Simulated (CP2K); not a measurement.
# AM1 run of Si2NH6 (SMILES N[SiH][SiH3])

Aim: the vertical ionisation energy of Si2NH6 at AM1, from 2 runs. 

The results are computed with CP2K 2026.2.

2 further runs of the same task are left out: 2 set aside as unsound or not needed.

### Step 1. The system as given

Si2NH6 has 9 atoms, charge 0, and is taken as a doublet. As SMILES, `N[SiH][SiH3]`. The shape is that of a PBE0-D4/def2-TZVP optimisation. This is one conformer, not always the lowest.

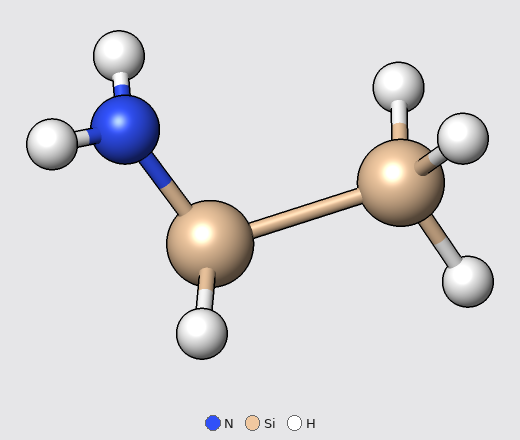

Viewed from a chosen angle; nitrogen blue, silicon light orange, hydrogen white.

### Step 2. The energy at AM1

The input, molecule.xyz:

```xyz
9

N     -0.800100     0.840300    -1.401300
Si    -0.412600     0.902100     0.278900
Si     0.627800    -1.077000     0.962500
H     -1.356700     0.089900    -1.777700
H     -0.920900     1.689300    -1.930000
H      0.461600     2.102100     0.448200
H      1.938500    -1.353900     0.307200
H     -0.282400    -2.217000     0.659800
H      0.833300    -1.021900     2.435300
```

The input, calc.inp:

```
&GLOBAL
 PROJECT calc
 RUN_TYPE ENERGY
 PRINT_LEVEL MEDIUM
&END GLOBAL
&FORCE_EVAL
 METHOD QUICKSTEP
 &DFT
  MULTIPLICITY 2
  UKS T
  &QS
   METHOD AM1
   EPS_DEFAULT 1.0E-10
   &SE
    &COULOMB
     CUTOFF [angstrom] 50
     RC_RANGE [angstrom] 0
    &END COULOMB
    &EXCHANGE
     CUTOFF [angstrom] 50
     RC_RANGE [angstrom] 0
    &END EXCHANGE
   &END SE
  &END QS
  &POISSON
   PERIODIC NONE
   POISSON_SOLVER ANALYTIC
  &END POISSON
  &SCF
   SCF_GUESS ATOMIC
   EPS_SCF 1.0E-06
   MAX_SCF 100
   ADDED_MOS 4
   &DIAGONALIZATION
    ALGORITHM STANDARD
   &END DIAGONALIZATION
   &MIXING
    METHOD DIRECT_P_MIXING
    ALPHA 0.4
   &END MIXING
  &END SCF
  &PRINT
   &MOMENTS
    PERIODIC F
    REFERENCE COM
    MAX_MOMENT 1
   &END MOMENTS
   &MO ON
    ENERGIES T
    OCCUPATION_NUMBERS T
    NDIGITS 6
    &EACH
     QS_SCF 0
    &END EACH
    ADD_LAST NUMERIC
   &END MO
   &HIRSHFELD OFF
   &END HIRSHFELD
  &END PRINT
 &END DFT
 &SUBSYS
  &CELL
   ABC 11.3 12.3 12.4
   PERIODIC NONE
  &END CELL
  &TOPOLOGY
   COORD_FILE_NAME molecule.xyz
   COORD_FILE_FORMAT XYZ
   &CENTER_COORDINATES
   &END CENTER_COORDINATES
  &END TOPOLOGY
 &END SUBSYS
&END FORCE_EVAL
```

Launch:

```console
$ OMP_NUM_THREADS=1 cp2k.psmp -i calc.inp -o calc.out
```

The program printed:

```text
CP2K| version string:                                       CP2K version 2026.2
[...]
 GLOBAL| Method name                                                        CP2K
[...]
 GLOBAL| Run type                                                         ENERGY
[...]
                             - Atoms:                                          9
[...]
                             - Spherical basis functions:                     18
[...]
 Number of electrons:                                                         10
[...]
     1 P_Mix/Diag. 0.40E+00    0.0     0.42698174       -12.7159268126 -1.27E+01
[...]
    27 DIIS/Diag.  0.92E-07    0.0     0.00000029       -16.7722696296 -1.04E-12
  *** SCF run converged in    27 steps ***
  Core-core repulsion energy [eV]:                            812.41147872641875
  Core Hamiltonian energy [eV]:                              -697.04267677364555
  Two-electron integral energy [eV]:                        -1143.53093797640872
  Electronic energy [eV]:                                   -1268.80814576184980
  Total energy [eV]:                                         -456.39666703543116
  Atomic reference energy [eV]:                               456.64654044346747
  Heat of formation [kcal/mol]:                                 5.76221813448013
[...]
 SE_DIPOLE| Moment [Debye]          1.35060431      -0.78973310       1.08356149
 SE_DIPOLE| Derivative [a.u.]       0.00000000       0.00000000       0.00000000
 ENERGY| Total FORCE_EVAL ( QS ) energy [hartree]            -16.772269629553119
[...]
```

Wall time 0.24 s (1 thread of Arm Neoverse V2, shared host).

### Step 3. The singlet cation at the same level

molecule.xyz is that of step 2.

The input, gas.inp:

```
&GLOBAL
   PROJECT_NAME gas
   RUN_TYPE ENERGY
   PRINT_LEVEL MEDIUM
&END
&FORCE_EVAL
   METHOD Quickstep
   &DFT
      CHARGE 1
      MULTIPLICITY 1
      &QS
         METHOD AM1
         EPS_DEFAULT 1.0E-10
         &SE
            &COULOMB
               CUTOFF [angstrom] 50
               RC_RANGE [angstrom] 0
            &END
            &EXCHANGE
               CUTOFF [angstrom] 50
               RC_RANGE [angstrom] 0
            &END
         &END
      &END
      &POISSON
         PERIODIC NONE
         POISSON_SOLVER ANALYTIC
      &END
      &SCF
         SCF_GUESS ATOMIC
         EPS_SCF 1.0E-06
         MAX_SCF 100
         ADDED_MOS 4
         &DIAGONALIZATION
            ALGORITHM STANDARD
         &END
         &MIXING
            METHOD DIRECT_P_MIXING
            ALPHA 0.4
         &END
      &END
      &PRINT
         &MOMENTS
            PERIODIC F
            REFERENCE COM
            MAX_MOMENT 1
         &END
         &MO ON
            ENERGIES T
            OCCUPATION_NUMBERS T
            NDIGITS 6
            &EACH
               QS_SCF 0
            &END
            ADD_LAST NUMERIC
         &END
         &HIRSHFELD OFF
         &END
      &END
   &END
   &SUBSYS
      &CELL
         ABC [angstrom] 11.3 12.3 12.4
         PERIODIC NONE
      &END
      &TOPOLOGY
         COORD_FILE_NAME molecule.xyz
         COORD_FILE_FORMAT XYZ
         &CENTER_COORDINATES
         &END
      &END
   &END
&END
```

Launch:

```console
$ OMP_NUM_THREADS=1 cp2k.psmp -i gas.inp > gas.out 2>&1
```

The program printed:

```text
CP2K| version string:                                       CP2K version 2026.2
[...]
 GLOBAL| Method name                                                        CP2K
[...]
 GLOBAL| Run type                                                         ENERGY
[...]
                             - Atoms:                                          9
[...]
                             - Spherical basis functions:                     18
[...]
 Number of electrons:                                                         18
[...]
     1 P_Mix/Diag. 0.40E+00    0.0     0.85041292       -12.3552278264 -1.24E+01
[...]
    18 DIIS/Diag.  0.85E-07    0.0     0.00000050       -16.4852319484 -1.72E-12
  *** SCF run converged in    18 steps ***
  Core-core repulsion energy [eV]:                            812.41147872641875
  Core Hamiltonian energy [eV]:                              -672.37048202723554
  Two-electron integral energy [eV]:                        -1177.25394242475681
  Electronic energy [eV]:                                   -1260.99745323961406
  Total energy [eV]:                                         -448.58597451319525
  Atomic reference energy [eV]:                               456.64654044346747
  Heat of formation [kcal/mol]:                               185.88108091454109
[...]
 SE_DIPOLE| Moment [Debye]          2.98101292      -2.76067281       1.28319299
 SE_DIPOLE| Derivative [a.u.]       0.00000000       0.00000000       0.00000000
 ENERGY| Total FORCE_EVAL ( QS ) energy [hartree]            -16.485231948433714
[...]
```

It took 0.22 s on 1 thread of Arm Neoverse V2, shared host.

### Step 4. What came out

At AM1:

| quantity | value |
| --- | --- |
| doublet Si2NH6: total energy | -16.77227 Eh |
| doublet Si2NH6: dipole moment | 1.90 D |
| doublet Si2NH6: HOMO energy (highest over α and β) | -8.15 eV |
| doublet Si2NH6: LUMO energy (lowest over α and β) | -0.64 eV |
| doublet Si2NH6: heat of formation | 5.8 kcal/mol |
| singlet cation: total energy | -16.48523 Eh |
| singlet cation: HOMO energy | -15.87 eV |
| singlet cation: LUMO energy | -7.42 eV |
| singlet cation: HOMO–LUMO gap | 8.45 eV |
| singlet cation: heat of formation | 185.9 kcal/mol |
| vertical ionisation energy (to the singlet cation) | 7.811 eV |

Removing an electron at fixed nuclei costs 7.81 eV (754 kJ/mol). Only the singlet of the ionised species was computed; a triplet could lie lower.
